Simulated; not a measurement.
# CH5FOSi (SMILES C[SiH](O)F) at 6 levels

Aim: a comparison of 6 runs (B3LYP/6-31G*, BHLYP/def2-SVP, r2SCAN/def2-SVP, r2SCAN0/def2-SVP, wB97M-V/def2-SVP, RPA@PBE/def2-SVP) of CH5FOSi. 

Program for the calculation: unnamed code.

127 further runs of the same task are left out: 127 set aside as unsound or not needed.

## (1) The structure to begin with

CH5FOSi has 9 atoms, charge 0, and is taken as a singlet. SMILES: `C[SiH](O)F`. The Si2–O3 distance was set to 2.124 Å, away from the relaxed value.

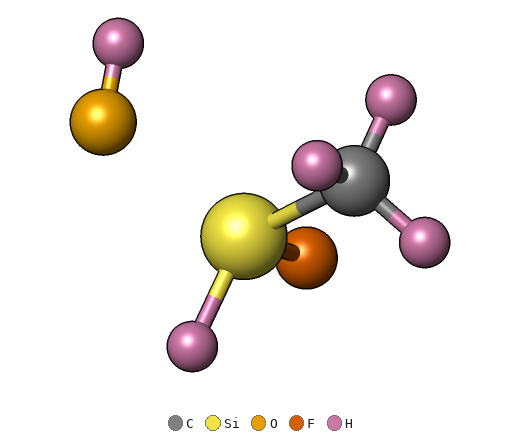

Viewed from a chosen angle; carbon grey, silicon yellow, oxygen amber, fluorine orange, hydrogen pink.

## (2) The energy at B3LYP/6-31G(d) (spherical functions) (run 1)

run.yaml reads:

```yaml
crystal:
  periodic: [false, false, false]
  atoms:
    - {symbol: C, position_ang: [-1.389528, 0.492679, -0.143048]}
    - {symbol: Si, position_ang: [0.268372, 0.050579, -0.836848]}
    - {symbol: O, position_ang: [1.699800, -0.426000, 0.658800]}
    - {symbol: F, position_ang: [0.055772, -1.209221, -1.802348]}
    - {symbol: H, position_ang: [-2.089628, 0.734179, -0.946648]}
    - {symbol: H, position_ang: [-1.312428, 1.361679, 0.514952]}
    - {symbol: H, position_ang: [-1.814328, -0.335021, 0.431552]}
    - {symbol: H, position_ang: [0.883672, 1.127979, -1.637748]}
    - {symbol: H, position_ang: [1.474600, -1.073100, 1.328200]}
basis:
  gaussian:
    orbitals: 6-31G_st_-spherical.json
hamiltonian:
  xc: {name: B3LYP}
accuracy: high
output: {orbitals: {seedname: orbitals}}
```

The basis set 6-31G* is read from a file made from the Basis Set Exchange's data (not shown).

Command:

```bash
$ dft run run.yaml --threads 1 --pin off --max-ram 3480MiB --events-out events.jsonl --progress --plain --runs-dir runs
```

The program printed:

```text
Warning: RAYON_NUM_THREADS=1 ignored (pool sized by the plan → 1); use --threads N
Functional definition: B3LYP
  name "B3LYP"
  parameter a0 = 0.2
  parameter ax = 0.72
  parameter ac = 0.81
  exchange = (1 - a0 - ax)*slater_x + ax*b88_x + a0*exact_x
  correlation = (1 - ac)*vwn_rpa_c + ac*lyp_c
1591 factors; integrals over basis functions are off by at most 3.4e-9 eV
mean field evaluation 1: about -13751.6723 eV, gradient 7.0e1 eV
mean field evaluation 2: about -13718.7263 eV, gradient 1.4e2 eV
mean field evaluation 4: about -13761.0688 eV, gradient 6.8e0 eV
mean field evaluation 8: about -13761.3189 eV, gradient 1.2e0 eV
mean field evaluation 16: about -13761.3222 eV, gradient 3.5e-5 eV
mean field -13761.32218551 eV, -505.7192625583 hartree, gradient 1.9e-8 eV, S^2 0.000000; 0 other end points of the search recorded, 0 dependent functions left out
reference -13761.32222354 eV, -505.7192639557 hartree; 21, 21 occupied and 49, 49 virtual orbitals, 1591 factors
Total energy: -13761.32222354 eV, -505.7192639557 hartree
```

Wall time 6.6 s (1 thread of Arm Neoverse V1, shared host); peak memory 0.21 GiB.

## (3) The energy at BHLYP/def2-SVP (run 2)

run.yaml reads:

```yaml
crystal:
  periodic: [false, false, false]
  atoms:
    - symbol: C
      position_ang: [-1.389528, 0.492679, -0.143048]
    - symbol: Si
      position_ang: [0.268372, 0.050579, -0.836848]
    - symbol: O
      position_ang: [1.699800, -0.426000, 0.658800]
    - symbol: F
      position_ang: [0.055772, -1.209221, -1.802348]
    - symbol: H
      position_ang: [-2.089628, 0.734179, -0.946648]
    - symbol: H
      position_ang: [-1.312428, 1.361679, 0.514952]
    - symbol: H
      position_ang: [-1.814328, -0.335021, 0.431552]
    - symbol: H
      position_ang: [0.883672, 1.127979, -1.637748]
    - symbol: H
      position_ang: [1.474600, -1.073100, 1.328200]
basis:
  gaussian:
    orbitals: def2-SVP
hamiltonian:
  xc: {name: BHLYP}
accuracy: high
output: {orbitals: {seedname: orbitals}}
```

Command:

```bash
$ dft run run.yaml --threads 1 --pin off --max-ram 3480MiB --events-out events.jsonl --progress --plain --runs-dir runs
```

The program printed:

```text
Warning: RAYON_NUM_THREADS=1 ignored (pool sized by the plan → 1); use --threads N
Functional definition: BHLYP
  name "BHLYP"
  parameter a = 0.5
  exchange = (1 - a)*b88_x + a*exact_x
  correlation = lyp_c
1874 factors; integrals over basis functions are off by at most 3.6e-9 eV
mean field evaluation 1: about -13744.3495 eV, gradient 6.0e1 eV
mean field evaluation 2: about -13740.3170 eV, gradient 7.5e1 eV
mean field evaluation 4: about -13751.1867 eV, gradient 2.3e0 eV
mean field evaluation 8: about -13751.5729 eV, gradient 3.9e-1 eV
mean field evaluation 16: about -13751.5732 eV, gradient 1.1e-4 eV
mean field -13751.57323140 eV, -505.3609951030 hartree, gradient 9.5e-8 eV, S^2 0.000000; 0 other end points of the search recorded, 0 dependent functions left out
reference -13751.57325765 eV, -505.3609960676 hartree; 21, 21 occupied and 64, 64 virtual orbitals, 1874 factors
Total energy: -13751.57325765 eV, -505.3609960676 hartree
```

Wall time 8.1 s (1 thread of Arm Neoverse V1, shared host); peak memory 0.27 GiB.

Runs 3 to 5 aren't shown in full; the table further down has their settings and results.

## (4) A single-point energy at RPA@PBE/def2-SVP (run 6)

in.yaml reads:

```yaml
crystal:
  periodic: [false, false, false]
  atoms:
    - {symbol: C, position_ang: [-1.389528, 0.492679, -0.143048]}
    - {symbol: Si, position_ang: [0.268372, 0.050579, -0.836848]}
    - {symbol: O, position_ang: [1.699800, -0.426000, 0.658800]}
    - {symbol: F, position_ang: [0.055772, -1.209221, -1.802348]}
    - {symbol: H, position_ang: [-2.089628, 0.734179, -0.946648]}
    - {symbol: H, position_ang: [-1.312428, 1.361679, 0.514952]}
    - {symbol: H, position_ang: [-1.814328, -0.335021, 0.431552]}
    - {symbol: H, position_ang: [0.883672, 1.127979, -1.637748]}
    - {symbol: H, position_ang: [1.474600, -1.073100, 1.328200]}
basis:
  gaussian: {orbitals: def2-SVP}
hamiltonian: {xc: pbe}
correlation: {method: rpa, frozen_orbitals: {C: 1, F: 1, H: 0, O: 1, Si: 5}}
accuracy: high
```

Command:

```bash
$ dft run in.yaml --threads 1 --pin off --max-ram 3480MiB --events-out events.jsonl --progress --plain --runs-dir runs
```

The program printed:

```text
Warning: RAYON_NUM_THREADS=1 ignored (pool sized by the plan → 1); use --threads N
Functional definition: PBE
  name "PBE"
  parameter kappa = 0.804
  parameter beta = 0.06672455060314922
  exchange = pbe_x(kappa = kappa, mu = beta*pi^2/3)
  correlation = pbe_c(beta = beta)
1874 factors; integrals over basis functions are off by at most 3.6e-9 eV
mean field evaluation 1: about -13731.2225 eV, gradient 7.9e1 eV
mean field evaluation 2: about -13731.2171 eV, gradient 7.9e1 eV
mean field evaluation 4: about -13736.1230 eV, gradient 5.8e1 eV
mean field evaluation 8: about -13743.9851 eV, gradient 6.8e-1 eV
mean field evaluation 16: about -13743.9838 eV, gradient 3.6e-4 eV
mean field evaluation 32: about -13715.7175 eV, gradient 6.0e1 eV
mean field -13743.98380732 eV, -505.0820889122 hartree, gradient 2.0e-8 eV, S^2 0.000000; 1 other end points of the search recorded, 0 dependent functions left out
8 core orbitals not correlated: weight in the atoms' cores, before any rotation towards them, 1.000 or more for the frozen orbitals, at most 0.000 for the correlated occupied ones
reference -13707.94120467 eV, -503.7575476953 hartree; 13, 13 occupied and 64, 64 virtual orbitals, 1874 factors
Total energy: -13734.77897632 eV, -504.7438176123 hartree
```

Run time: 12 s. Hardware: 1 thread of Arm Neoverse V1, shared host; peak memory 0.28 GiB.

## (5) All runs side by side

```
run                               level  frozen core orbitals  energy (Eh)  HOMO energy (eV)  LUMO energy (eV)  HOMO–LUMO gap (eV)  wall time
  1  B3LYP/6-31G* (spherical functions)                     –  -505.719264             -7.15             -0.22                6.94      6.6 s
  2                      BHLYP/def2-SVP                     –  -505.360996             -9.31              1.00               10.31      8.1 s
  3                     r2SCAN/def2-SVP                     –  -505.334692             -6.19             -0.71                5.47       12 s
  4                    r2SCAN0/def2-SVP                     –  -505.300678             -7.89              0.14                8.03       13 s
  5                    wB97M-V/def2-SVP                     –  -505.365101            -10.04              2.02               12.06       80 s
  6                    RPA@PBE/def2-SVP                     8  -504.743818                 –                 –                   –       12 s
```

## (6) Summary of results

```
                               quantity          value
                    run 6: total energy  -504.74382 Eh
run 6: RPA correlation energy (valence)     -986.3 mEh
```

Over runs 1, 2, 3, 4, 5 the HOMO–LUMO gap runs from 5.47 eV (r2SCAN/def2-SVP) to 12.06 eV (wB97M-V/def2-SVP). Totals of different functionals can't be ranked against each other. All runs together took 2.2 min, the longest 80 s.
